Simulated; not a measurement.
## GaH3ClO2F: saddle-point search (part 2 of 2)

GaH3ClO2F; RKS wB97X-V/STO-3G. The run did not end well.

Geometry of the input (Å):
```
Ga -0.4300  -0.0861  0.1477
F  0.5697  1.4519  -0.1257
O  -1.4418  -0.4328  -1.2609
O  -0.8425  -0.5035  1.7987
H  1.4402  0.5911  -0.4715
Cl 1.8653  -0.7975  -0.4928
H  -1.1925  -0.1107  -2.0803
H  -0.0291  -0.1561  2.4246
```

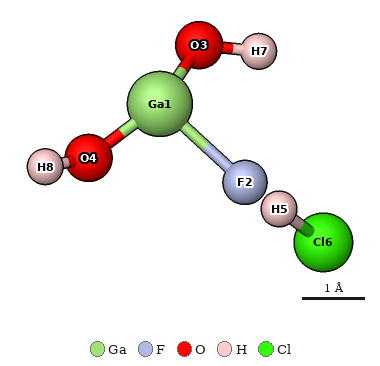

**Figure 1.** The geometry at step 21 of the log (ball-and-stick view, seen at a tilt; atoms are numbered from 1 in the order of the input).

## Output, continued
```
    - { symbol: Ga, position_ang: [-0.72723826, -0.05767179, 0.52693982] }
    - { symbol: F, position_ang: [1.05990479, -0.42993356, 0.21474804] }
    - { symbol: O, position_ang: [-1.31962291, -0.31315369, -0.92871149] }
    - { symbol: O, position_ang: [-0.69215374, 0.14474676, 2.02882983] }
    - { symbol: H, position_ang: [1.59669852, 0.00561216, -0.79027708] }
    - { symbol: Cl, position_ang: [2.18917136, 0.56581598, -2.00727118] }
    - { symbol: H, position_ang: [-0.69355902, -0.30656455, -1.71080845] }
    - { symbol: H, position_ang: [-1.47380274, 0.34736569, 2.60647153] }
  mode_guess:
    - [-0.08150489, 0.18104218, -0.13090220]
    - [0.00214443, 0.52461751, 0.32121185]
    - [0.05493066, 0.01465365, -0.14384902]
    - [0.06422305, -0.25577074, -0.07248292]
    - [-0.08982108, 0.14322247, 0.23811778]
    - [-0.13822262, -0.48888879, -0.11571963]
    - [0.01612218, 0.07216728, -0.17720555]
    - [0.17212827, -0.19104356, 0.08082969]
  order_check: true
```

## Trajectory as extended XYZ (Å, eV, eV/Å), 26 of the 40 frames kept, from step=1 to step=40
```
8
Properties=species:S:1:pos:R:3:forces:R:3 step=1 energy=-70905.87755
Ga   -0.4300   -0.0861    0.1477   -6.2754  -2.4904   0.8869
F     0.5697    1.4519   -0.1257    1.8553  -1.7784  -0.9870
O    -1.4418   -0.4328   -1.2609    0.8370  -1.5156   9.3962
O    -0.8425   -0.5035    1.7987    3.6154   2.0110  -2.3204
H     1.4402    0.5911   -0.4715   -0.9650   3.3366   0.6321
Cl    1.8653   -0.7975   -0.4928    0.8765  -1.3072  -0.3087
H    -1.1925   -0.1107   -2.0803    2.1765   2.5730  -5.6999
H    -0.0291   -0.1561    2.4246   -2.1202  -0.8288  -1.5992
8
Properties=species:S:1:pos:R:3:forces:R:3 step=3 energy=-70907.76393
Ga   -0.5145   -0.1594    0.2162   -3.2410  -2.8614   1.5571
F     0.5494    1.3033   -0.2245    0.8986   0.4485  -0.3750
O    -1.3272   -0.5095   -1.1745    1.4922   0.9022   2.3051
O    -0.7669   -0.5604    1.7857    1.4898   1.7189  -2.4599
H     1.3884    0.6217   -0.5495   -0.3602   0.9646   0.2286
Cl    1.9016   -0.8209   -0.6877    0.1654  -0.5143   0.0627
H    -1.0372    0.0974   -1.9171   -0.0029  -0.0106  -0.5143
H    -0.2542   -0.0160    2.4913   -0.4418  -0.6479  -0.8042
8
Properties=species:S:1:pos:R:3:forces:R:3 step=4 energy=-70907.94459
Ga   -0.5387   -0.1779    0.2513   -2.2508  -2.5418   1.3102
F     0.5470    1.2593   -0.2457    0.4064   1.0345  -0.1258
O    -1.2843   -0.5125   -1.1567    1.1000   1.1518   1.4384
O    -0.7397   -0.5633    1.7949    0.6384   0.9696  -2.9973
H     1.3807    0.6099   -0.5800   -0.1228   0.4766   0.1219
Cl    1.9357   -0.8140   -0.7444    0.1310  -0.5768   0.1177
H    -1.0262    0.1440   -1.8842   -0.1178  -0.4920   0.0036
H    -0.3351    0.0107    2.5047    0.2156  -0.0219   0.1313
8
Properties=species:S:1:pos:R:3:forces:R:3 step=6 energy=-70908.01771
Ga   -0.5890   -0.1790    0.2959   -1.1771  -1.7930   0.5989
F     0.5337    1.2227   -0.2574    0.2986   0.7766  -0.0171
O    -1.2413   -0.5065   -1.1430    0.4082   0.6751   1.2766
O    -0.7152   -0.5581    1.7954    0.3937   0.9835  -1.6501
H     1.3641    0.5486   -0.6196   -0.0413   0.4058   0.1234
Cl    2.0267   -0.7951   -0.8433   -0.0348  -0.3866   0.1472
H    -1.0060    0.1826   -1.8353    0.0415  -0.3153  -0.2960
H    -0.4337    0.0409    2.5472    0.1113  -0.3460  -0.1830
8
Properties=species:S:1:pos:R:3:forces:R:3 step=7 energy=-70908.00791
Ga   -0.6131   -0.1709    0.3132   -0.9281  -1.4491   0.4352
F     0.5240    1.2187   -0.2545    0.5310   0.3064  -0.0876
O    -1.2347   -0.5036   -1.1323    0.2857   0.6800   1.0026
O    -0.7098   -0.5450    1.8012    0.1705   0.6418  -1.6214
H     1.3629    0.5170   -0.6348   -0.1218   0.4699   0.1775
Cl    2.0752   -0.7875   -0.8957   -0.1935  -0.0986   0.1761
H    -0.9910    0.1870   -1.8240    0.0275  -0.4300  -0.1913
H    -0.4741    0.0406    2.5669    0.2288  -0.1204   0.1089
8
Properties=species:S:1:pos:R:3:forces:R:3 step=9 energy=-70907.99392
Ga   -0.6797   -0.1423    0.3422   -0.5774  -0.8994   0.0459
F     0.5348    1.1803   -0.2351    0.3959   0.1448   0.0096
O    -1.2481   -0.4924   -1.1132    0.1200   0.5305   0.8239
O    -0.7208   -0.5151    1.8119    0.0245   0.4153  -1.1194
H     1.3761    0.4706   -0.6500   -0.0674   0.3377   0.1685
Cl    2.1666   -0.7453   -1.0047   -0.1799  -0.0203   0.1098
H    -0.9618    0.1640   -1.8195    0.0590  -0.4185  -0.1903
H    -0.5277    0.0364    2.6084    0.2253  -0.0901   0.1518
8
Properties=species:S:1:pos:R:3:forces:R:3 step=10 energy=-70908.00053
Ga   -0.7186   -0.1240    0.3540   -0.4463  -0.6828  -0.1628
F     0.5517    1.1472   -0.2196    0.1576   0.3061   0.1378
O    -1.2634   -0.4848   -1.1044    0.0706   0.4620   0.7910
O    -0.7329   -0.5002    1.8155    0.0732   0.5343  -0.5487
H     1.3887    0.4544   -0.6531   -0.0095   0.2013   0.1390
Cl    2.2083   -0.7144   -1.0607   -0.0489  -0.1301   0.0204
H    -0.9477    0.1421   -1.8227    0.0752  -0.3914  -0.2013
H    -0.5467    0.0360    2.6307    0.1282  -0.2995  -0.1754
8
Properties=species:S:1:pos:R:3:forces:R:3 step=12 energy=-70908.03367
Ga   -0.7965   -0.0759    0.3727   -0.3025  -0.3901  -0.3260
F     0.5765    1.0965   -0.1738    0.1080   0.1413   0.1641
O    -1.2966   -0.4676   -1.0866    0.0533   0.3974   0.7121
O    -0.7507   -0.4648    1.8217    0.0687   0.3843  -0.3834
H     1.4129    0.4116   -0.6516    0.0005   0.1118   0.1161
Cl    2.2931   -0.6569   -1.1714   -0.0600  -0.0390  -0.0085
H    -0.9213    0.0861   -1.8339    0.0642  -0.3624  -0.1360
H    -0.5780    0.0271    2.6630    0.0678  -0.2433  -0.1384
8
Properties=species:S:1:pos:R:3:forces:R:3 step=13 energy=-70908.05436
Ga   -0.8338   -0.0486    0.3800   -0.2261  -0.2952  -0.3033
F     0.5872    1.0741   -0.1477    0.1795  -0.0364   0.1036
O    -1.3124   -0.4586   -1.0766    0.0805   0.4076   0.5870
O    -0.7542   -0.4452    1.8232    0.0308   0.1975  -0.6498
H     1.4238    0.3863   -0.6499   -0.0173   0.1431   0.1160
Cl    2.3332   -0.6275   -1.2248   -0.1395   0.0421   0.0314
H    -0.9091    0.0559   -1.8385    0.0159  -0.3832  -0.0328
H    -0.5953    0.0199    2.6743    0.0762  -0.0755   0.1478
8
Properties=species:S:1:pos:R:3:forces:R:3 step=15 energy=-70908.09094
Ga   -0.8970    0.0044    0.3934   -0.0480  -0.1998  -0.3115
F     0.6197    1.0097   -0.1030    0.1050  -0.0608   0.0983
O    -1.3385   -0.4405   -1.0573    0.0587   0.3408   0.5217
O    -0.7538   -0.4083    1.8219    0.0845   0.1750  -0.5739
H     1.4468    0.3470   -0.6545    0.0042   0.1099   0.0883
Cl    2.3971   -0.5633   -1.3262   -0.1698   0.0385   0.0382
H    -0.8878   -0.0018   -1.8375   -0.0033  -0.3173  -0.0076
H    -0.6471    0.0090    2.7032   -0.0314  -0.0863   0.1465
8
Properties=species:S:1:pos:R:3:forces:R:3 step=17 energy=-70908.12072
Ga   -0.9385    0.0533    0.4076    0.1280  -0.1824  -0.2754
F     0.6528    0.9440   -0.0688    0.0551  -0.0551   0.0821
O    -1.3517   -0.4252   -1.0345    0.0055   0.2638   0.4608
O    -0.7386   -0.3673    1.8221    0.1283   0.2144  -0.4474
H     1.4674    0.3115   -0.6708    0.0234   0.1035   0.0690
Cl    2.4439   -0.5023   -1.4244   -0.2061   0.0207   0.0503
H    -0.8673   -0.0509   -1.8250   -0.0039  -0.2364  -0.0403
H    -0.7285   -0.0069    2.7337   -0.1303  -0.1284   0.1009
8
Properties=species:S:1:pos:R:3:forces:R:3 step=18 energy=-70908.13685
Ga   -0.9494    0.0733    0.4153    0.1845  -0.1104  -0.3598
F     0.6715    0.9045   -0.0577   -0.0378   0.0615   0.1534
O    -1.3552   -0.4189   -1.0215   -0.0013   0.2274   0.2891
O    -0.7259   -0.3424    1.8221    0.1452   0.2828   0.0938
H     1.4783    0.2979   -0.6824    0.0155   0.0853   0.0664
Cl    2.4579   -0.4708   -1.4698   -0.1142  -0.0645  -0.0282
H    -0.8576   -0.0709   -1.8166   -0.0453  -0.2302   0.0013
H    -0.7802   -0.0165    2.7505   -0.1466  -0.2519  -0.2160
8
Properties=species:S:1:pos:R:3:forces:R:3 step=20 energy=-70908.16752
Ga   -0.9568    0.1090    0.4327    0.3109  -0.1892  -0.2322
F     0.7061    0.8405   -0.0357   -0.0515   0.0803   0.1633
O    -1.3538   -0.4118   -0.9942   -0.0392   0.1805   0.2076
O    -0.6981   -0.2862    1.8399    0.1077   0.2626  -0.0474
H     1.4980    0.2698   -0.7131    0.0445   0.0726   0.0467
Cl    2.4849   -0.4166   -1.5651   -0.1599  -0.0615  -0.0114
H    -0.8416   -0.1045   -1.7952   -0.0525  -0.1663  -0.0420
H    -0.8993   -0.0441    2.7706   -0.1601  -0.1792  -0.0845
8
Properties=species:S:1:pos:R:3:forces:R:3 step=21 energy=-70908.18177
Ga   -0.9522    0.1202    0.4432    0.2867  -0.1429  -0.4197
F     0.7227    0.8105   -0.0207    0.0326   0.0310   0.0847
O    -1.3521   -0.4097   -0.9818   -0.0959   0.1227   0.2331
O    -0.6845   -0.2545    1.8506    0.0463   0.2373   0.4014
H     1.5079    0.2531   -0.7309    0.0236   0.1260   0.0854
Cl    2.4959   -0.3887   -1.6125   -0.2021  -0.0542   0.0130
H    -0.8363   -0.1178   -1.7838   -0.0082  -0.1109  -0.1276
H    -0.9619   -0.0568    2.7757   -0.0831  -0.2090  -0.2703
8
Properties=species:S:1:pos:R:3:forces:R:3 step=23 energy=-70908.20246
Ga   -0.9407    0.1357    0.4629    0.3536  -0.2316  -0.4121
F     0.7604    0.7376    0.0057    0.0263   0.0539   0.1055
O    -1.3486   -0.4104   -0.9571   -0.0649   0.1542   0.1489
O    -0.6662   -0.1913    1.8861   -0.0133   0.1802   0.2897
H     1.5286    0.2276   -0.7638    0.0505   0.1118   0.0709
Cl    2.5116   -0.3306   -1.7039   -0.2499  -0.0456   0.0413
H    -0.8263   -0.1360   -1.7626   -0.0488  -0.1041  -0.0947
H    -1.0794   -0.0764    2.7727   -0.0535  -0.1187  -0.1496
8
Properties=species:S:1:pos:R:3:forces:R:3 step=24 energy=-70908.20918
Ga   -0.9316    0.1371    0.4730    0.3710  -0.2561  -0.4651
F     0.7815    0.6925    0.0203   -0.0247   0.1036   0.1763
O    -1.3478   -0.4107   -0.9467   -0.0539   0.1686   0.1353
O    -0.6622   -0.1609    1.9061    0.0018   0.1370   0.2026
H     1.5398    0.2166   -0.7792    0.0404   0.0978   0.0777
Cl    2.5147   -0.2968   -1.7464   -0.2040  -0.0728  -0.0110
H    -0.8225   -0.1427   -1.7531   -0.0571  -0.1026  -0.0855
H    -1.1325   -0.0789    2.7660   -0.0735  -0.0754  -0.0302
8
Properties=species:S:1:pos:R:3:forces:R:3 step=26 energy=-70908.22035
Ga   -0.9071    0.1271    0.4893    0.2810  -0.2611  -0.5054
F     0.8243    0.5962    0.0610    0.0380   0.0991   0.1435
O    -1.3521   -0.4087   -0.9321   -0.0172   0.1788   0.1449
O    -0.6645   -0.1054    1.9447   -0.0352   0.0621   0.2493
H     1.5628    0.1933   -0.8077    0.0226   0.1072   0.1189
Cl    2.5193   -0.2222   -1.8310   -0.2172  -0.0698  -0.0177
H    -0.8169   -0.1557   -1.7371   -0.0460  -0.0954  -0.1092
H    -1.2263   -0.0686    2.7528   -0.0259  -0.0210  -0.0243
8
Properties=species:S:1:pos:R:3:forces:R:3 step=28 energy=-70908.22683
Ga   -0.8828    0.1084    0.5049    0.2359  -0.2514  -0.6036
F     0.8711    0.4834    0.1039    0.0345   0.0840   0.1418
O    -1.3554   -0.4034   -0.9226    0.0340   0.1984   0.1894
O    -0.6744   -0.0599    1.9798   -0.1677   0.0153   0.3757
H     1.5829    0.1727   -0.8303    0.0131   0.0953   0.1492
Cl    2.5123   -0.1371   -1.9099   -0.2271  -0.0608  -0.0270
H    -0.8076   -0.1689   -1.7256   -0.0373  -0.0920  -0.0977
H    -1.3067   -0.0390    2.7398    0.1146   0.0111  -0.1278
8
Properties=species:S:1:pos:R:3:forces:R:3 step=29 energy=-70908.23061
Ga   -0.8713    0.0975    0.5112    0.2128  -0.2607  -0.5506
F     0.8938    0.4218    0.1261    0.0469   0.0645   0.1182
O    -1.3565   -0.3999   -0.9195    0.0712   0.2174   0.2162
O    -0.6824   -0.0391    1.9963   -0.0633   0.0020   0.1331
H     1.5910    0.1611   -0.8386    0.0230   0.0920   0.1496
Cl    2.5047   -0.0905   -1.9467   -0.2617  -0.0492   0.0062
H    -0.8005   -0.1755   -1.7204   -0.0383  -0.0957  -0.0887
H    -1.3395   -0.0192    2.7316    0.0094   0.0297   0.0160
8
Properties=species:S:1:pos:R:3:forces:R:3 step=31 energy=-70908.24132
Ga   -0.8458    0.0714    0.5220    0.1505  -0.2246  -0.5532
F     0.9399    0.2820    0.1676    0.0453   0.0458   0.0953
O    -1.3568   -0.3886   -0.9162    0.1136   0.2207   0.2604
O    -0.6976   -0.0007    2.0208   -0.0356  -0.0332   0.0545
H     1.6040    0.1397   -0.8495    0.0083   0.0726   0.1905
Cl    2.4759    0.0127   -2.0087   -0.2675  -0.0383   0.0028
H    -0.7835   -0.1918   -1.7124   -0.0202  -0.0932  -0.0954
H    -1.3967    0.0315    2.7162    0.0056   0.0502   0.0451
8
Properties=species:S:1:pos:R:3:forces:R:3 step=32 energy=-70908.24846
Ga   -0.8323    0.0577    0.5260    0.1177  -0.1972  -0.5873
F     0.9619    0.2048    0.1832    0.0199   0.0475   0.1374
O    -1.3556   -0.3816   -0.9154    0.1499   0.2222   0.2322
O    -0.7024    0.0175    2.0289   -0.1976  -0.0406   0.2413
H     1.6084    0.1291   -0.8495    0.0081   0.0522   0.1807
Cl    2.4544    0.0687   -2.0325   -0.2530  -0.0318  -0.0164
H    -0.7733   -0.2011   -1.7099   -0.0354  -0.0995  -0.0666
H    -1.4218    0.0611    2.7091    0.1904   0.0474  -0.1213
8
Properties=species:S:1:pos:R:3:forces:R:3 step=34 energy=-70908.26637
Ga   -0.8059    0.0302    0.5313    0.0602  -0.1599  -0.5458
F     1.0008    0.0449    0.2117    0.0076   0.0443   0.1115
O    -1.3502   -0.3656   -0.9164    0.1962   0.2211   0.2515
O    -0.7107    0.0526    2.0411   -0.2003  -0.0604   0.1721
H     1.6125    0.1031   -0.8443    0.0125   0.0283   0.1808
Cl    2.4020    0.1877   -2.0665   -0.2792  -0.0249   0.0273
H    -0.7510   -0.2223   -1.7064   -0.0305  -0.0979  -0.0613
H    -1.4582    0.1257    2.6894    0.2334   0.0494  -0.1360
8
Properties=species:S:1:pos:R:3:forces:R:3 step=35 energy=-70908.27705
Ga   -0.7928    0.0163    0.5324    0.0306  -0.1441  -0.4607
F     1.0169   -0.0370    0.2223   -0.0043   0.0533   0.0912
O    -1.3461   -0.3567   -0.9181    0.1978   0.2177   0.3063
O    -0.7145    0.0695    2.0451    0.1136  -0.1092  -0.2004
H     1.6119    0.0885   -0.8385    0.0089   0.0165   0.1951
Cl    2.3705    0.2498   -2.0733   -0.2857  -0.0274   0.0435
H    -0.7396   -0.2343   -1.7052   -0.0030  -0.0909  -0.0941
H    -1.4669    0.1602    2.6753   -0.0579   0.0842   0.1192
8
Properties=species:S:1:pos:R:3:forces:R:3 step=37 energy=-70908.29755
Ga   -0.7658   -0.0121    0.5322   -0.0213  -0.0982  -0.4234
F     1.0418   -0.2001    0.2277   -0.0432   0.0772   0.1312
O    -1.3356   -0.3386   -0.9219    0.2148   0.1976   0.2885
O    -0.7121    0.1013    2.0442    0.1916  -0.1537  -0.2668
H     1.6085    0.0569   -0.8201   -0.0059  -0.0052   0.1941
Cl    2.2987    0.3765   -2.0654   -0.2621  -0.0311   0.0318
H    -0.7176   -0.2609   -1.7058    0.0026  -0.0831  -0.0954
H    -1.4785    0.2331    2.6491   -0.0763   0.0965   0.1401
8
Properties=species:S:1:pos:R:3:forces:R:3 step=38 energy=-70908.30500
Ga   -0.7524   -0.0264    0.5313   -0.0399  -0.0807  -0.4663
F     1.0508   -0.2796    0.2284   -0.0198   0.1166   0.0609
O    -1.3298   -0.3295   -0.9240    0.2362   0.1814   0.2179
O    -0.7060    0.1159    2.0402   -0.1367  -0.0952   0.0846
H     1.6054    0.0399   -0.8115   -0.0038  -0.0135   0.1962
Cl    2.2625    0.4401   -2.0552   -0.2910  -0.0593   0.1001
H    -0.7073   -0.2750   -1.7073   -0.0218  -0.0787  -0.0615
H    -1.4838    0.2708    2.6379    0.2769   0.0293  -0.1319
8
Properties=species:S:1:pos:R:3:forces:R:3 step=40 energy=-70908.31520
Ga   -0.7272   -0.0577    0.5269   -0.0946  -0.0467  -0.4406
F     1.0599   -0.4299    0.2147   -0.0147   0.1802   0.0498
O    -1.3196   -0.3132   -0.9287    0.2256   0.1470   0.1631
O    -0.6922    0.1447    2.0288   -0.0779  -0.1024   0.0798
H     1.5967    0.0056   -0.7903   -0.0166  -0.0325   0.2095
Cl    2.1892    0.5658   -2.0073   -0.2764  -0.0932   0.1151
H    -0.6936   -0.3066   -1.7108   -0.0202  -0.0618  -0.0662
H    -1.4738    0.3474    2.6065    0.2748   0.0094  -0.1106
```

## What the run reported

| quantity | value |
| --- | --- |
| outcome | not converged |
| hardware | 8 threads of Intel Xeon, 31 GiB of memory available, shared host |
| wall time | 88 s (CPU time 9.4 min) |
| peak memory | 0.52 GiB |

## What went wrong

The run did not converge: “the saddle search did not converge after 40 steps: max|allowed force component| = 4.41e-1 eV/Å (threshold 5.0e-2). At the last step the curvature along the mode is +1.128 eV/Å² (extrapolated from the last rotation, not read by a force call), not resolved as negative, so the search is still climbing. That curvature's residual is 2.81e0 eV/Å² …” Its last values aren't those of a finished run.
